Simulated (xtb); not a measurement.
**C3H5O2 (SMILES [CH2]CC(=O)O) at GFN1-xTB**

What is the vertical ionisation energy of C3H5O2 at GFN1-xTB? 

The calculation is run with xtb 6.7.1.

11 further runs of the same task are left out: 11 set aside as unsound or not needed.

### 1 The molecule

C3H5O2 has 10 atoms, charge 0, and is taken as a doublet. As SMILES, `[CH2]CC(=O)O`. The shape is that of a GFN2-xTB optimisation. This is one conformer, not always the lowest.

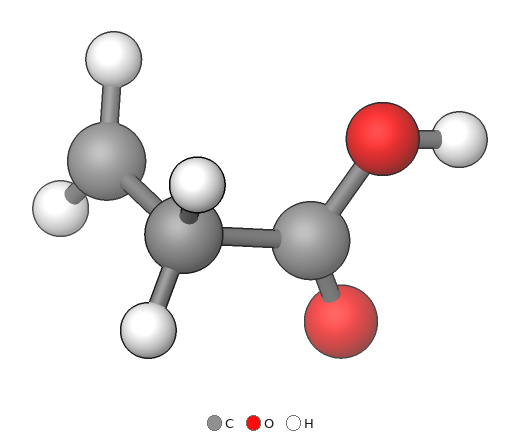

Viewed from a chosen angle; carbon grey, oxygen red, hydrogen white.

### 2 Energy and gradient at GFN1-xTB

xtb.inp reads:

```
$chrg 0
$spin 1
$end
```

geom.xyz reads:

```xyz
10

C     -1.37340000     0.30817000    -0.05752000
C     -0.31026000    -0.29993000     0.75447000
C      0.83463000    -0.36099000    -0.25179000
O      1.04790000    -1.27191000    -1.00529000
O      1.53875000     0.77841000    -0.25687000
H     -1.39800000     1.37177000    -0.19446000
H     -1.97774000    -0.30690000    -0.69534000
H     -0.55539000    -1.31132000     1.07399000
H     -0.01283000     0.32854000     1.59294000
H      2.20634000     0.76416000    -0.96013000
```

Launch:

```
xtb geom.xyz --grad --gfn 1 --input xtb.inp --parallel 1 | tee geom.out
```

Log, cut to the lines that bear on the results:

```text
* xtb version 6.7.1
[...]
          :  # basis functions                  30          :
[...]
          :  # electrons                        29          :
[...]
          :  Hamiltonian                  GFN1-xTB          :
[...]
          :  net charge                          0          :
          :  unpaired electrons                  1          :
[...]
   *** convergence criteria satisfied after 10 iterations ***
[...]
         ::                     SUMMARY                     ::
         :::::::::::::::::::::::::::::::::::::::::::::::::::::
         :: total energy             -18.367162361252 Eh    ::
         :: gradient norm              0.010009479415 Eh/a0 ::
         :: HOMO-LUMO gap              2.959962040275 eV    ::
         ::.................................................::
         :: SCC energy               -18.540548651976 Eh    ::
         :: -> electrostatic           0.088219151281 Eh    ::
         :: repulsion energy           0.176175638141 Eh    ::
         :: dispersion energy         -0.002789347417 Eh    ::
         :: halogen bond corr.         0.000000000000 Eh    ::
         :: add. restraining           0.000000000000 Eh    ::
         :: total charge               0.000000000000 e     ::
         :::::::::::::::::::::::::::::::::::::::::::::::::::::
[...]
        15        1.0000           -0.3641108              -9.9080 (HOMO)
        16                         -0.2553342              -6.9480 (LUMO)
[...]
     #   Z sym  total        # sym  WBO       # sym  WBO       # sym  WBO
 ---------------------------------------------------------------------------
     1   6 C    3.296 --     2 C    1.085     6 H    0.987     7 H    0.987
                             3 C    0.126
     2   6 C    3.994 --     1 C    1.085     8 H    0.967     9 H    0.966
                             3 C    0.903
     3   6 C    3.831 --     4 O    1.707     5 O    1.094     2 C    0.903
                             1 C    0.126
     4   8 O    1.985 --     3 C    1.707     5 O    0.125
     5   8 O    2.095 --     3 C    1.094    10 H    0.836     4 O    0.125
     6   1 H    1.003 --     1 C    0.987
     7   1 H    1.002 --     1 C    0.987
     8   1 H    1.007 --     2 C    0.967
     9   1 H    1.007 --     2 C    0.966
    10   1 H    0.871 --     5 O    0.836
[...]
          | TOTAL ENERGY              -18.367162361252 Eh   |
          | GRADIENT NORM               0.010009479415 Eh/α |
          | HOMO-LUMO GAP               2.959962040275 eV   |
           -------------------------------------------------
[...]
```

Standard error:

```text
normal termination of xtb
```

Wall time 0.047 s (1 thread of Intel Xeon Platinum 8488C (Sapphire Rapids), shared host).

### 3 The singlet cation at the same level

detailed.inp reads:

```
$chrg 1
$spin 0
$end
```

coord reads:

```
$coord angs
    -1.3734000     0.3081700    -0.0575200  C
    -0.3102600    -0.2999300     0.7544700  C
     0.8346300    -0.3609900    -0.2517900  C
     1.0479000    -1.2719100    -1.0052900  O
     1.5387500     0.7784100    -0.2568700  O
    -1.3980000     1.3717700    -0.1944600  H
    -1.9777400    -0.3069000    -0.6953400  H
    -0.5553900    -1.3113200     1.0739900  H
    -0.0128300     0.3285400     1.5929400  H
     2.2063400     0.7641600    -0.9601300  H
$end
```

Launch:

```
xtb coord --json --grad --gfn 1 --input detailed.inp -P 1 > xtb.out 2> xtb.err
```

Log, cut to the lines that bear on the results:

```text
* xtb version 6.7.1
[...]
          :  # basis functions                  30          :
[...]
          :  # electrons                        28          :
[...]
          :  Hamiltonian                  GFN1-xTB          :
[...]
          :  net charge                          1          :
          :  unpaired electrons                  0          :
[...]
   *** convergence criteria satisfied after 12 iterations ***
[...]
         ::                     SUMMARY                     ::
         :::::::::::::::::::::::::::::::::::::::::::::::::::::
         :: total energy             -17.858053316210 Eh    ::
         :: gradient norm              0.126793177732 Eh/a0 ::
         :: HOMO-LUMO gap              2.099561705143 eV    ::
         ::.................................................::
         :: SCC energy               -18.031439606934 Eh    ::
         :: -> electrostatic           0.206387431540 Eh    ::
         :: repulsion energy           0.176175638141 Eh    ::
         :: dispersion energy         -0.002789347417 Eh    ::
         :: halogen bond corr.         0.000000000000 Eh    ::
         :: add. restraining           0.000000000000 Eh    ::
         :: total charge               1.000000000000 e     ::
         :::::::::::::::::::::::::::::::::::::::::::::::::::::
[...]
        14        2.0000           -0.7282329             -19.8162 (HOMO)
        15                         -0.6510754             -17.7167 (LUMO)
[...]
          | TOTAL ENERGY              -17.858053316210 Eh   |
          | GRADIENT NORM               0.126793177732 Eh/α |
          | HOMO-LUMO GAP               2.099561705143 eV   |
           -------------------------------------------------
[...]
```

Standard error:

```text
normal termination of xtb
```

It took 0.043 s on 1 thread of Intel Xeon Platinum 8488C (Sapphire Rapids), shared host.

### 4 Outcome

At GFN1-xTB:

| quantity | value |
| --- | --- |
| doublet C3H5O2: total energy | -18.36716 Eh |
| doublet C3H5O2: dipole moment | 2.03 D |
| doublet C3H5O2: HOMO energy (partly filled) | -9.91 eV |
| doublet C3H5O2: LUMO energy | -6.95 eV |
| doublet C3H5O2: dispersion energy | -7.32 kJ/mol |
| doublet C3H5O2: largest force on an atom | 0.289 eV/Å |
| singlet cation: total energy | -17.85805 Eh |
| singlet cation: HOMO energy | -19.82 eV |
| singlet cation: LUMO energy | -17.72 eV |
| singlet cation: HOMO–LUMO gap | 2.10 eV |
| singlet cation: dispersion energy | -7.32 kJ/mol |
| singlet cation: largest force on an atom | 4.245 eV/Å |
| vertical ionisation energy (to the singlet cation) | 13.854 eV |

What this shows: The vertical ionisation energy comes to 13.85 eV (1337 kJ/mol). The largest force (doublet C3H5O2) is 0.29 eV/Å: the shape isn't a stationary point for this species at this level. Only the singlet of the ionised species was computed; a triplet could lie lower. xTB total energies overstate such differences by several eV unless an empirical shift is taken off; none is applied here. Mulliken charges (doublet C3H5O2) run from -0.52 on O4 to +0.59 on C3.
